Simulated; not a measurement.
# Geometry relaxation of CuCl2 (part 1 of 2)

System: CuCl2 (P4₂/mnm, 6 atoms in the cell).
Method: DFT PBE, scalar-relativistic, plane waves, PAW, spin-polarised.

The structure was made by swapping elements on the sites of another compound; it need not be a known phase. It belongs to a series of runs on one base structure; here: rutile type (P4_2/mnm, No. 136). Figures and captions count atoms from 1; the log counts them from 0 in places.

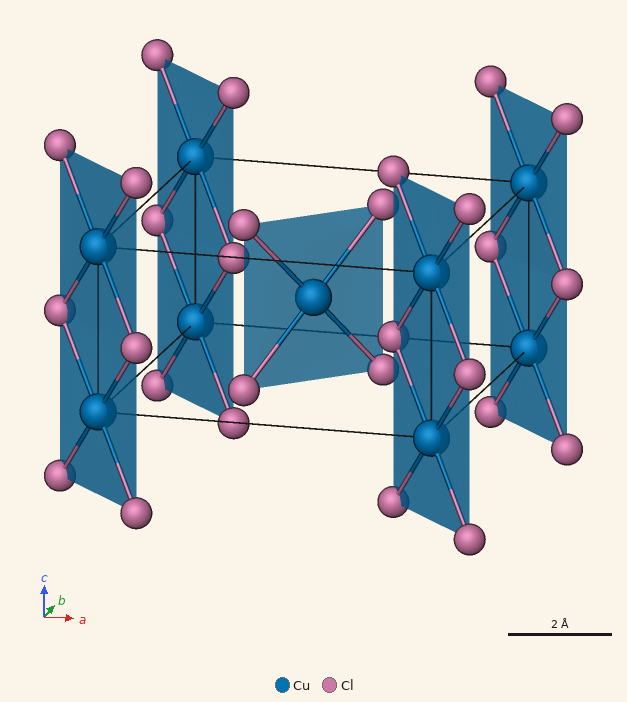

The input geometry (polyhedral view of the cell of the calculation, seen slightly off an axis; polyhedra are completed across the faces of the cell).

**Input file**
```yaml
crystal:
  lattice:
    - [6.7759963923, 0.0, 0.0]
    - [0.0, 6.7759963923, 0.0]
    - [0.0, 0.0, 3.3475609943]
  atoms:
    - { symbol: Cu, position: [0.0, 0.0, 0.0], spin: 0.56 }
    - { symbol: Cu, position: [0.5, 0.5, 0.5], spin: 0.56 }
    - { symbol: Cl, position: [0.3382404602, 0.3382404602, 0.0], spin: 0.2 }
    - { symbol: Cl, position: [0.1617595398, 0.8382404602, 0.5], spin: 0.2 }
    - { symbol: Cl, position: [0.6617595398, 0.6617595398, 0.0], spin: 0.2 }
    - { symbol: Cl, position: [0.8382404602, 0.1617595398, 0.5], spin: 0.2 }
basis:
  ecutwfc: 420
kpoints:
  mp_grid: { grid: [4, 4, 6] }
hamiltonian:
  xc: pbe
scf:
  occupations: { method: gaussian, width: 0.1 }
  lower_state_search: "off"
output:
  forces: true
  stress: true
  eigenvalues: true
  populations: true
magnetization:
  spin_polarized: true
relax:
  adjacent_minimum: "off"
  f_tol: 0.04
  max_steps: 70
  cell: { stress_tol: 0.4 }
```

Machine: 1 thread of Intel Xeon (Granite Rapids), 192 GiB of memory available, shared host.

Command:
```bash
dft run input.yaml --threads 1 --pin off --max-ram 2560MiB --backend cpu --events-out ev --progress --plain --runs-dir out
```

**Log**
```
Engine: dft, x86_64-unknown-linux-gnu
Pseudopotentials: kind: paw
Pseudopotential: Cu, paw, valence charge 19, recommended cutoff 420 eV (normal), Cu.paw
Pseudopotential: Cl, paw, valence charge 7, recommended cutoff 420 eV (normal), Cl.paw
Functional definition: PBE
  parameter kappa = 0.804
  parameter beta = 0.06672455060314922
  exchange = pbe_x(kappa = kappa, mu = beta*pi^2/3)
  correlation = pbe_c(beta = beta)
Crystal: 6 atoms, lattice volume = 153.700 Å³
Basis set: ecut = 420 eV, 3007 PW (Γ), exchange–correlation on 96×96×48 points (8 copies of the dense FFT grid, shifted against one another)
Bands: 41, of which v1, the nominal top of the filled ones, is band 33 counted from 1 (32 counted from 0)
Symmetry: 16 space group operations
Space group: P42/mnm (ITA 136), of the structure as read, at distance tolerance 5.4e-5 Å
Magnetic group: BNS 136.495 (UNI 1155), of the structure as read, at distance tolerance 5.4e-5 Å
k-points: 24 of 96
Non-local potential: Cu, projectors of the file, l = 0: 3, l = 1: 2, l = 2: 3, l = 3: 1
Non-local potential: Cl, projectors of the file, l = 0: 2, l = 1: 2, l = 2: 2
PAW form: soft (Blöchl's): semilocal exchange-correlation on the pseudo side does not see the compensation charge
PAW one-centre angular grid: Cu, 590 points (default); XC on 64 Gauss nodes
PAW one-centre angular grid: Cl, 110 points (default); XC on 64 Gauss nodes
Initial density: superposition of atomic densities (chi_scale 0.1, normalization cell, long waves kept (reshape's long-wave potential 0.04 eV rms))
Starting moments: Σ|m| = 1.92 μB on 6 of 6 sites
Initial wavefunctions: pseudopotential atomic-orbital guess
Functional: x = pbe(κ = 0.804, μ = 0.2195149727645171), c = pbe(β = 0.06672455060314922)
SCF iter   1: F=—  HF=-17573.187616 eV  |F-HF|=—  |Δ(HF+E_count)|=         —  Δρ=6.23e-2 (↑2.12e-2 ↓6.23e-2)  dr2=1.03e1  dr2_m=7.20e-1  M=1.193 μB ∫|m|=1.229 μB  β_m=0.30  ethr=3.10e-3  ⟨swp⟩=7.7  Hψ=8438  notcnv=0
preconditioner: auto → none  [metal: Δε(μ)=0.010 eV  Ē_g=11.287 eV  σ=0.100 eV  W_gap=0.05  n_scr=38 (ndim 8)  ℏωp=21.2 eV  f_vac=0.186  D(μ)=7.55/eV (n_scr^D=78)  sad-step TF]
SCF iter   2: F=—  HF=-17571.427899 eV  |F-HF|=—  |Δ(HF+E_count)|=    1.76e0  Δρ=1.76e-2 (↑1.37e-2 ↓1.76e-2)  dr2=1.07e0  dr2_m=8.32e-2  M=1.297 μB ∫|m|=1.345 μB  β_m=0.30  ethr=3.10e-3  ⟨swp⟩=3.0  Hψ=4466  notcnv=0  defer=118
SCF iter   3: F=—  HF=-17571.142837 eV  |F-HF|=—  |Δ(HF+E_count)|=   2.85e-1  Δρ=1.17e-2 (↑6.95e-3 ↓1.17e-2)  dr2=2.02e-1  dr2_m=3.14e-2  M=1.328 μB ∫|m|=1.382 μB  β_m=0.30  ethr=1.62e-3  ⟨swp⟩=2.2  Hψ=3481  notcnv=0  defer=117
SCF iter   4: F=—  HF=-17571.233422 eV  |F-HF|=—  |Δ(HF+E_count)|=   9.06e-2  Δρ=9.91e-3 (↑2.97e-3 ↓9.91e-3)  dr2=7.49e-2  dr2_m=2.92e-2  M=1.439 μB ∫|m|=1.495 μB  β_m=0.30  ethr=3.05e-4  ⟨swp⟩=2.2  Hψ=3140  notcnv=0  defer=117
SCF iter   5: F=—  HF=-17571.334459 eV  |F-HF|=—  |Δ(HF+E_count)|=   1.01e-1  Δρ=6.75e-3 (↑2.80e-3 ↓6.75e-3)  dr2=1.81e-2  dr2_m=3.03e-2  M=1.538 μB ∫|m|=1.598 μB  β_m=1.00  ethr=1.14e-4  ⟨swp⟩=2.0  Hψ=3458  notcnv=0  defer=112
SCF iter   6: F=—  HF=-17571.355604 eV  |F-HF|=—  |Δ(HF+E_count)|=   2.11e-2  Δρ=6.04e-3 (↑2.05e-3 ↓6.04e-3)  dr2=2.71e-2  dr2_m=2.09e-2  M=1.735 μB ∫|m|=1.815 μB  β_m=1.00  ethr=2.74e-5  ⟨swp⟩=3.0  Hψ=3549  notcnv=0  defer=112
SCF iter   7: F=—  HF=-17571.361270 eV  |F-HF|=—  |Δ(HF+E_count)|=   5.67e-3  Δρ=2.29e-3 (↑2.29e-3 ↓1.72e-3)  dr2=1.39e-2  dr2_m=1.26e-3  M=1.826 μB ∫|m|=1.918 μB  β_m=1.00  ethr=2.74e-5  ⟨swp⟩=2.1  Hψ=3113  notcnv=0  defer=112
SCF iter   8: F=—  HF=-17571.378998 eV  |F-HF|=—  |Δ(HF+E_count)|=   1.77e-2  Δρ=2.96e-3 (↑1.97e-3 ↓2.96e-3)  dr2=2.99e-3  dr2_m=8.15e-3  M=1.925 μB ∫|m|=2.027 μB  β_m=1.00  ethr=2.11e-5  ⟨swp⟩=2.1  Hψ=2883  notcnv=0  defer=112
SCF iter   9: F=—  HF=-17571.385963 eV  |F-HF|=—  |Δ(HF+E_count)|=   6.97e-3  Δρ=1.65e-3 (↑6.17e-4 ↓1.65e-3)  dr2=4.13e-3  dr2_m=1.11e-3  M=1.963 μB ∫|m|=2.072 μB  β_m=1.00  ethr=4.54e-6  ⟨swp⟩=2.0  Hψ=2577  notcnv=0  defer=112
SCF iter  10: F=—  HF=-17571.393482 eV  |F-HF|=—  |Δ(HF+E_count)|=   7.52e-3  Δρ=5.84e-4 (↑2.86e-4 ↓5.84e-4)  dr2=7.47e-4  dr2_m=7.67e-5  M=1.972 μB ∫|m|=2.085 μB  β_m=0.30  ethr=4.54e-6  ⟨swp⟩=2.1  Hψ=2896  notcnv=0  defer=112
Mixer restart at iter 10: flushing history
spin-set hold released at iteration 10 (site moments contracting): the magnetisation degrees of freedom join the quasi-Newton model from the next iteration; the mixer history was flushed
SCF iter  11: F=—  HF=-17571.399701 eV  |F-HF|=—  |Δ(HF+E_count)|=   6.22e-3  Δρ=8.68e-4 (↑2.07e-4 ↓8.68e-4)  dr2=8.21e-4  dr2_m=3.27e-4  M=1.982 μB ∫|m|=2.097 μB  β_m=0.65  ethr=1.13e-6  ⟨swp⟩=2.0  Hψ=3432  notcnv=0  defer=112
SCF iter  12: F=—  HF=-17571.406304 eV  |F-HF|=—  |Δ(HF+E_count)|=   6.60e-3  Δρ=9.65e-4 (↑9.65e-4 ↓9.49e-4)  dr2=3.86e-3  dr2_m=3.76e-5  M=1.988 μB ∫|m|=2.105 μB  β_m=0.70  ethr=1.13e-6  ⟨swp⟩=2.0  Hψ=3436  notcnv=0  defer=112
SCF iter  13: F=—  HF=-17571.406946 eV  |F-HF|=—  |Δ(HF+E_count)|=   6.42e-4  Δρ=9.11e-4 (↑2.03e-4 ↓9.11e-4)  dr2=1.22e-3  dr2_m=1.85e-4  M=1.995 μB ∫|m|=2.117 μB  β_m=0.69  ethr=1.13e-6  ⟨swp⟩=2.0  Hψ=3493  notcnv=0  defer=112
SCF iter  14: F=—  HF=-17571.406753 eV  |F-HF|=—  |Δ(HF+E_count)|=   1.93e-4  Δρ=2.89e-4 (↑4.90e-5 ↓2.89e-4)  dr2=1.37e-4  dr2_m=2.95e-5  M=1.994 μB ∫|m|=2.116 μB  β_m=0.62  ethr=1.13e-6  ⟨swp⟩=2.0  Hψ=2874  notcnv=0  defer=112
SCF iter  15: F=—  HF=-17571.406728 eV  |F-HF|=—  |Δ(HF+E_count)|=   2.51e-5  Δρ=5.31e-5 (↑2.23e-5 ↓5.31e-5)  dr2=1.71e-6  dr2_m=1.89e-6  M=1.994 μB ∫|m|=2.116 μB  β_m=0.71  ethr=2.08e-7  ⟨swp⟩=2.4  Hψ=2652  notcnv=0  defer=112
SCF iter  16: F=—  HF=-17571.406770 eV  |F-HF|=—  |Δ(HF+E_count)|=   4.18e-5  Δρ=4.23e-6 (↑4.23e-6 ↓3.02e-6)  dr2=2.50e-8  dr2_m=1.25e-8  M=1.994 μB ∫|m|=2.116 μB  β_m=0.78  ethr=1.52e-10  ⟨swp⟩=10.4  Hψ=9899  notcnv=0
SCF iter  17: F=-17571.406770 eV  HF=-17571.406770 eV  |F-HF|=3.87e-9  |Δ(HF+E_count)|=   1.41e-8  Δρ=1.19e-6 (↑1.19e-6 ↓8.40e-7)  dr2=5.56e-9  dr2_m=4.65e-10  M=1.994 μB ∫|m|=2.116 μB  ethr=3.79e-11  ⟨swp⟩=1.2  Hψ=5283  notcnv=0
SCF 1 converged in 17 iterations: F = -17571.406770 eV  dr2 = 5.56e-9
  greatest PAW one-centre occupation: 1.000 electrons in one spin orbital (limit 2), on the Cu atom at site 1 (counted from 0), in its partial waves of l = 0
relax step   1: F+E_penalty+E_count = -17571.40676983 eV  Δ(F+E_penalty+E_count) = +0.000e0 eV  max|allowed force component| = 4.663e-3 eV/Å  Δτ_max = 0.0000 Å  P = +0.180 GPa  Ω = 153.700 Å³  (17 SCF iters, dr2 threshold 1.00e-7 eV, accepted)
Initial density: handed on by an earlier stage of this run
Starting moments: Σ|m| = 1.92 μB on 6 of 6 sites; this step starts from the density that it was given
Initial wavefunctions: pseudopotential atomic-orbital guess (no wavefunctions were taken with the density)
iter 1 solved again at ethr=4.98e-7 eV; its pass at ethr=3.10e-3 eV (dr2=3.29e-4 eV) is discarded
SCF iter   1: F=—  HF=-17571.406766 eV  |F-HF|=—  |Δ(HF+E_count)|=         —  Δρ=1.50e-6 (↑1.50e-6 ↓1.02e-6)  dr2=6.36e-9  dr2_m=4.99e-10  M=1.994 μB ∫|m|=2.116 μB  β_m=0.30  ethr=4.98e-7  ⟨swp⟩=3.0  Hψ=13263  notcnv=0
eigensolver tolerance schedule: the retry pair's looser diagonalisation over-reported the residual by 51682.83 of it (diagonalisation noise at an unbounded share of the residual, at the tolerance the schedule requests for it); recorded, not acted on — ethr = c·dr2/N_el stays at c = 1.0e-1
preconditioner: auto → Resta (q_TF=auto, 2.370 Å⁻¹)  ε∞=4.9  [insulator: Δε(μ)=0.329 eV  Ē_g=10.689 eV  σ=0.100 eV  W_gap=0.98  n_scr=38 (ndim 8)  ℏωp=21.2 eV  f_vac=0.215  D(μ)=0.23/eV (n_scr^D=0)  ε∞_Penn≈4.9]
spin=Collinear: Resta preconditioning applied to the charge; magnetization (m = ρ↑ − ρ↓) channel mixes plain (no charge-response kernel on spin).
SCF iter   2: F=—  HF=-17571.406770 eV  |F-HF|=—  |Δ(HF+E_count)|=   4.10e-6  Δρ=8.84e-7 (↑7.41e-7 ↓8.84e-7)  dr2=2.91e-9  dr2_m=3.17e-10  M=1.994 μB ∫|m|=2.116 μB  β_m=0.32  ethr=5.82e-12  ⟨swp⟩=5.7  Hψ=10205  notcnv=0
SCF iter   3: F=-17571.406770 eV  HF=-17571.406770 eV  |F-HF|=7.89e-10  |Δ(HF+E_count)|=  4.55e-10  Δρ=5.14e-7 (↑5.14e-7 ↓4.80e-7)  dr2=1.26e-9  dr2_m=1.71e-10  M=1.994 μB ∫|m|=2.116 μB  ethr=4.40e-12  ⟨swp⟩=2.0  Hψ=5811  notcnv=0
SCF 2 converged in 3 iterations: F = -17571.406770 eV  dr2 = 1.26e-9
relax step   2: F+E_penalty+E_count = -17571.40676984 eV  Δ(F+E_penalty+E_count) = -2.103e-9 eV  max|allowed force component| = 4.660e-3 eV/Å  Δτ_max = 0.0000 Å  P = +0.180 GPa  Ω = 153.700 Å³  stress off target by 2.99e-1 GPa  SCF on the basis re-selected at this cell (its energy is not comparable with the rows above)  (3 SCF iters)
```

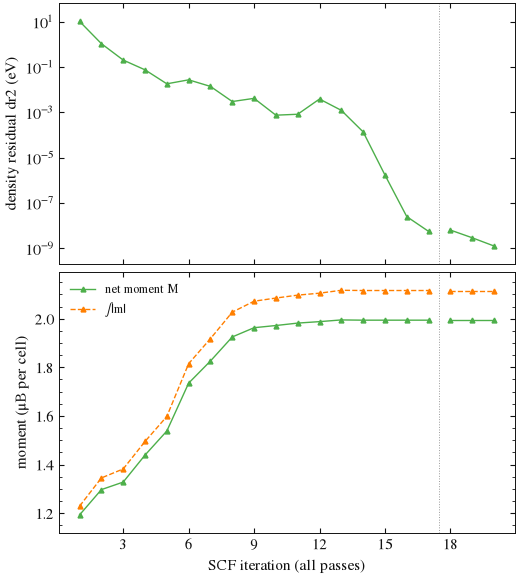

Convergence of the self-consistent field: density residual dr2 and magnetic moment against the SCF iteration. The dotted lines part the SCF passes of the relaxation: geometry steps, rejected trials and re-solves on a re-selected basis. The passes take 17 and 3 iterations. The net moment goes from 1.2 to 2.0 μB per cell.

```
basis re-selected at this cell: Δ(F+E_penalty+E_count) = -2.103e-9 eV, ΔP = +0.000 GPa vs the last step (what re-selecting the basis moved, of the pressure what is left beyond the Pulay correction that the steps carried, after the strain that the cell walked since its last selection, with what the two solves' SCF thresholds leave and, on support functions, any second-order correction that the steps lacked; it is no measure of the basis error at this ecutwfc). This SCF's stress stands 2.99e-1 GPa from its target on what of the cell is left free (relax.cell.stress_tol is 4.00e-1 GPa) and its largest allowed force component is 4.66e-3 eV/Å (relax.f_tol is 4.00e-2 eV/Å): within both
SCF converged after 3 iterations
Magnetization: 1.9943 μB (33.9971 up, 32.0029 down)
Absolute magnetization: 2.0989 μB (∫|ρ↑−ρ↓|, with the PAW one-centre terms)
Spin contamination: 0.0023 ħ² per cell (⟨S²⟩ above its minimum at these occupations)
```

Timing: the PBE cell relaxation behind this (6 atoms in its input) took 24 s on one thread of Intel Xeon 6975P-C (Granite Rapids). The machine was shared, so the time is rough. The program was a development build.
